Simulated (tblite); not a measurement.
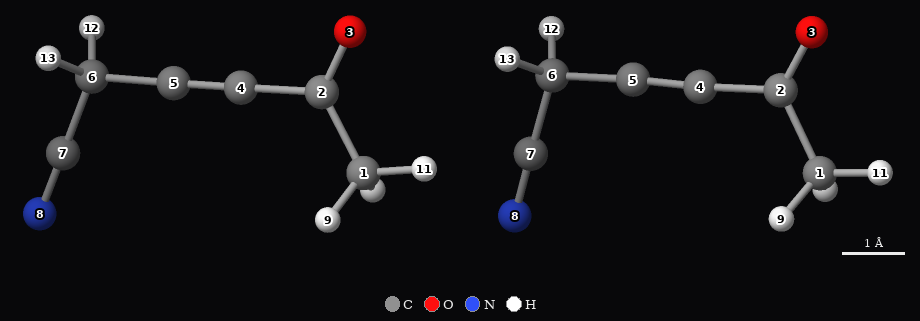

Two geometries of C₆H₅NO, drawn at one scale. One is the start of a relaxation, the other its converged end. A ball-and-stick model, seen at a tilt.

The calculation used tblite 0.8.0, GFN2-xTB geometry optimisation, gas phase. 

**Which geometry has the lower energy?**

The right one is the relaxed one. The atom that moves furthest after the best rigid fit is the N atom (0.27 Å). Largest moves by element: N 0.27 Å, C 0.14 Å, H 0.13 Å, O 0.03 Å. Near-neighbour distances that change, for instance: C–C 1.476 → 1.447 Å, C–N 1.166 → 1.142 Å, C–H 1.105 → 1.087 Å, C–O 1.222 → 1.206 Å. Among the angles between lasting bonds that change: C–C–C 113.6° → 110.1°, O–C–C 119.2° → 122.5°, C–C–C 115.9° → 112.8°. The energy falls by 2.68 kcal/mol in 51 geometry steps.

The GFN2-xTB geometry optimisation behind this (13 atoms in its input) took 0.2 s (wall time) on one thread of AMD EPYC 9R45, with a peak memory of 0.18 GiB. The host was shared with other jobs, which can slow a run.
